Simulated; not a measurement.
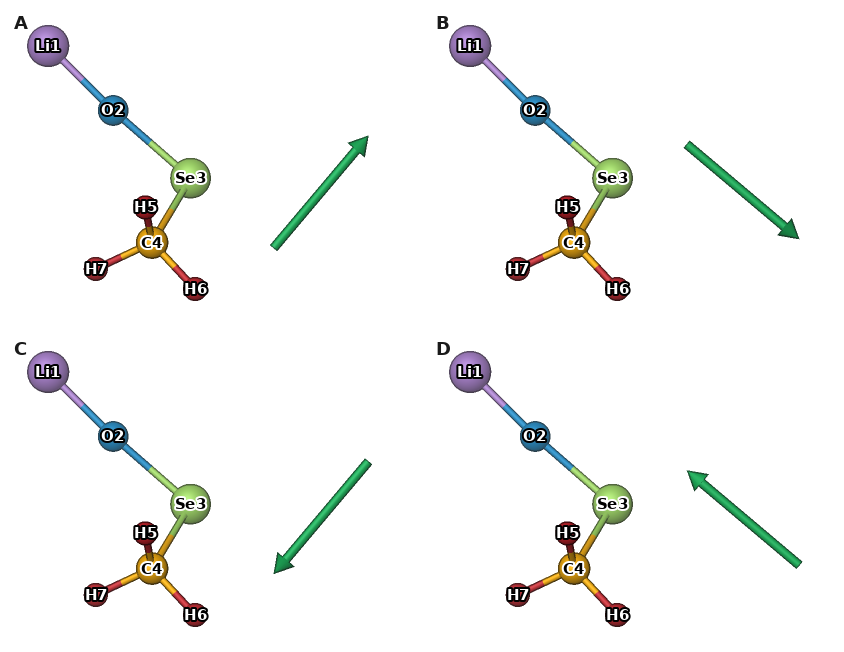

The same molecule four times, each with an arrow. The computed structure is the end point of a PBE-D4/def2-SVP optimisation. No frequency run is at hand to confirm it as a minimum. Level of theory: RKS PBE-D4/def2-SVP.

### Which arrow points along the dipole moment, from the negative to the positive end?

D. The dipole moment is 5.25 D; it points from the side of H6 to the side of Li1 (the outermost atoms at the two ends).

Time and hardware: the run behind this (7 atoms in its input) took 18 s (wall time) on 2 threads of Arm Neoverse V2. The host was shared, and the program was a development build.
